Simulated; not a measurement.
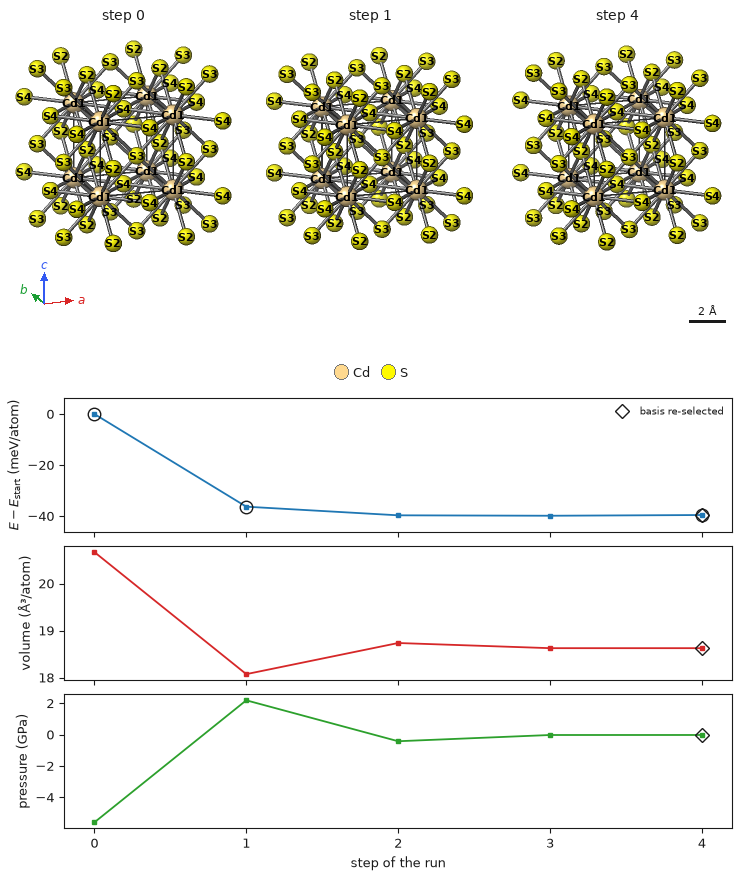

Frames of a relaxation of crystalline CdS3 (a generated structure, set up in Pm-3m) (coarse preliminary run), marked on the history of the run. The picture is a ball-and-stick view of the cell of the calculation, seen slightly off an axis.

All numbers below come from DFT PBE, scalar-relativistic, plane waves, PAW. Set-up: plane-wave cutoff 420 eV; k-point mesh 4 × 4 × 4; occupations gaussian; smearing width 0.1 eV; no spin polarisation; cell and atoms relaxed; force threshold 0.04 eV/Å; at most 70 steps.

### Describe the path.

The atoms keep their places relative to the cell (all moves are under 0.005 Å). The drawn cell changes as follows: a = b = c 4.356 → 4.208 Å (−3.4 %); the volume changes by −9.9 %. Some distances before and after: Cd1–S2 3.080 → 2.975 Å. The space group stays Pm-3m (No. 221). Over 3 accepted moves (4 points after the start) the energy falls by 39.6 meV per atom. All forces vanish by symmetry, so only the cell relaxes. The pressure goes from −5.59 to −0.02 GPa. The SCF was repeated once at an unchanged geometry on a basis and grid sized afresh for the cell, which shifted the energy by 0.3 meV per atom at most. Energy changes below include the shifts from bases selected anew. From step 0 to 1: volume −12.5 %, energy −36.3 meV per atom. From step 1 to 4: volume +3.1 %, energy −3.3 meV per atom.

The PBE cell relaxation behind this (4 atoms in its input) needed 12 s (wall time) on one thread of Arm Neoverse N1, with a peak memory of 0.31 GiB. Command: `dft run input.yaml --threads 1 --pin off --max-ram 2560MiB --backend cpu --events-out ev --progress --plain --runs-dir out`. The host was shared, so the time is rough. The program was a development build.
